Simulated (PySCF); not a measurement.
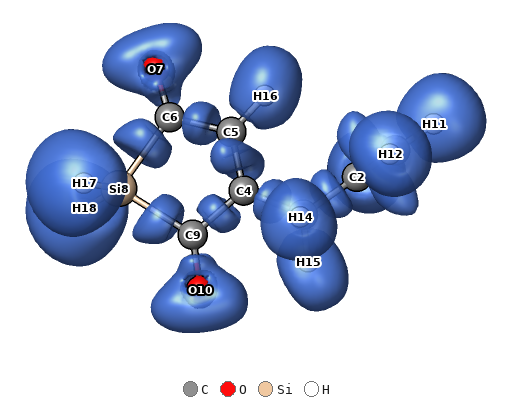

C7H8O2Si (SMILES C=CCC1=CC(=O)[SiH2]C1=O). Isosurface of the electron localisation function at 0.75 (blue), seen at a tilt. Only the valence region is drawn (cores and ρ < 0.01 e/Å³ removed).

Geometry: GFN2-xTB.

Computed with PySCF, PBE0/pcSseg-1, SCF density, gas phase, non-relativistic.

```xyz
18

C     3.1128    0.7984   -0.4622
C     2.1148   -0.0355   -0.6840
C     1.2318   -0.6026    0.3818
C    -0.2131   -0.2830    0.1785
C    -0.7032    0.7867   -0.4741
C    -2.1646    0.9312   -0.5555
O    -2.7280    1.7246   -1.2776
Si   -2.9515   -0.3657    0.6383
C    -1.2279   -1.2243    0.7278
O    -0.9577   -2.3443    1.0999
H     3.7281    1.1738   -1.2616
H     3.3623    1.1373    0.5303
H     1.8822   -0.3599   -1.6898
H     1.5377   -0.2257    1.3632
H     1.3230   -1.6948    0.4130
H    -0.0725    1.5361   -0.9317
H    -3.2763    0.2440    1.9235
H    -4.0067   -1.1902    0.0686
```

Question: Describe the localisation domains.

Answer: The ELF exceeds this value in six regions between bonded C–C atoms (shared pairs), two regions between bonded C–Si atoms (shared pairs), eight regions around hydrogen nuclei and two regions on O in which the atom's valence shell and bonds are merged.

Values along some short contacts:
C–O (1.21 Å): the ELF peaks at about 0.85 between the atoms (a multiple bond). C–C (1.32 Å): the ELF peaks at about 0.90 between the atoms: a short, multiple covalent bond.

Time and hardware: the PBE0/pcSseg-1 NMR shielding run behind this (18 atoms in its input) took 3.3 min of wall time on one thread of Intel Xeon at 2.5 GHz, with a peak memory of 0.96 GiB. The host was shared with other jobs.
